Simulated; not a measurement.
# CH4ClLiSi: what the fields show

```xyz
8

C    -0.2684   -0.1675    1.2920
Cl   -3.4876   -0.6916    1.4332
Li   -3.0676   -2.5029    2.6277
Si   -1.4078   -1.6764    1.0939
H    -1.4901   -1.8064   -0.4127
H     0.7574   -0.4726    1.0207
H    -0.2435    0.1904    2.3323
H    -0.5570    0.6659    0.6337
```

Geometry: PBE0-D3(BJ)/def2-SVP.

The calculation used an electronic-structure code, isolated molecule in a Gaussian basis; Kohn-Sham density functional theory, functional PBE0.

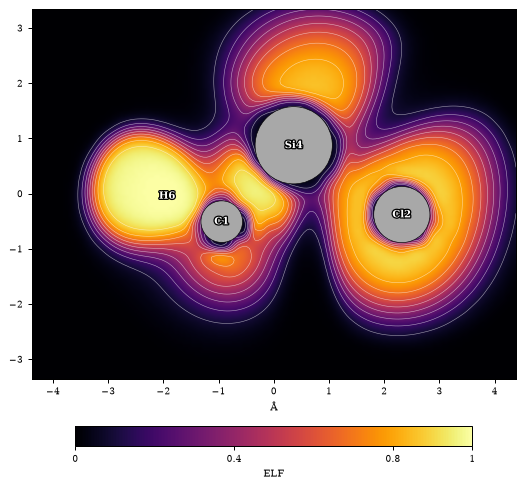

Figure 1. Electron localisation function on the plane of atoms C1, Si4 and Cl2. Grey discs cover the atomic cores.

What does the map show?

Atoms in the plane: C, Cl, Si and H.
C–Si (1.90 Å): the ELF peaks at about 0.95 between the atoms; localised, covalent bonding.
Si–Cl (2.33 Å): the ELF peaks at about 0.85 between the atoms, as expected for a shared but strongly polarised pair.
C–H (1.10 Å): the ELF climbs to about 1 towards the hydrogen, as it does in any bond to H; a covalent bond by its length.

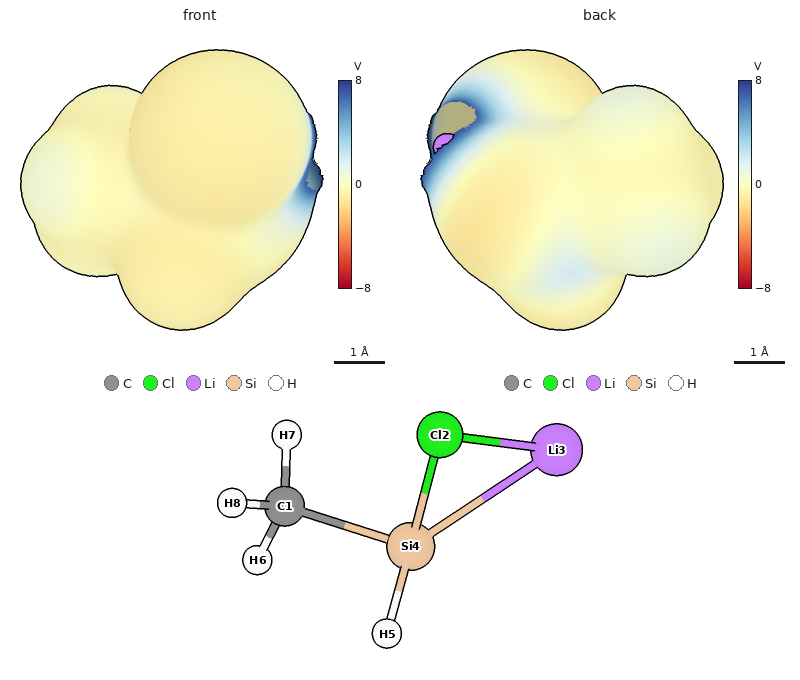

Figure 2. The electrostatic potential painted on the density surface at 0.004 e/bohr³, seen from the front and from behind; red is negative and blue positive. The bare structure is drawn below in the same view.

Where is the surface potential most negative and most positive?

The most negative region (about −1.2 V) lies over H5, the most positive (about +6.8 V) over Li3.

How polar is the molecule by this calculation?

Its dipole moment is 4.46 D.

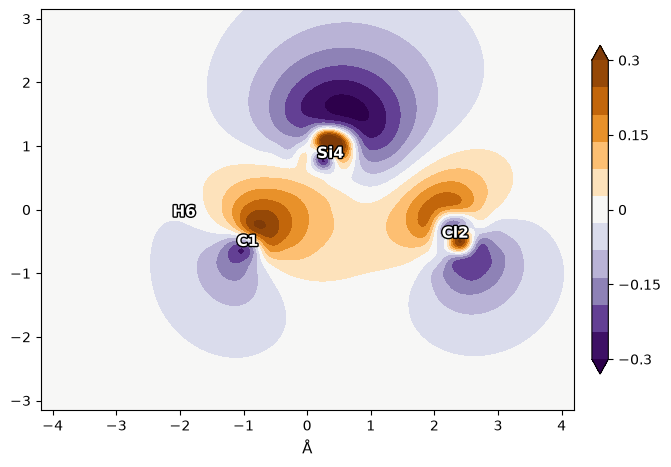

Figure 3. One frontier orbital on the plane of atoms C1, Si4 and Cl2 (values in Å⁻³ᐟ²; the overall sign is arbitrary).

Which orbital is it: HOMO or LUMO?

The HOMO, at −5.58 eV. It lies mainly on Si4 (about 60 %), Li3 (about 10 %), Cl2 (about 10 %), C1 (about 5 %) and H5 (about 5 %).

Cost: the run behind this (8 atoms in its input) took 5.1 s of wall time on one thread of Intel Xeon 6975P-C (Granite Rapids). Launch command: `dft run input.yaml --threads 1 --pin off --max-ram 2610MiB --events-out events.jsonl --progress --plain --runs-dir runs`. The host was shared, and the program was a development build.
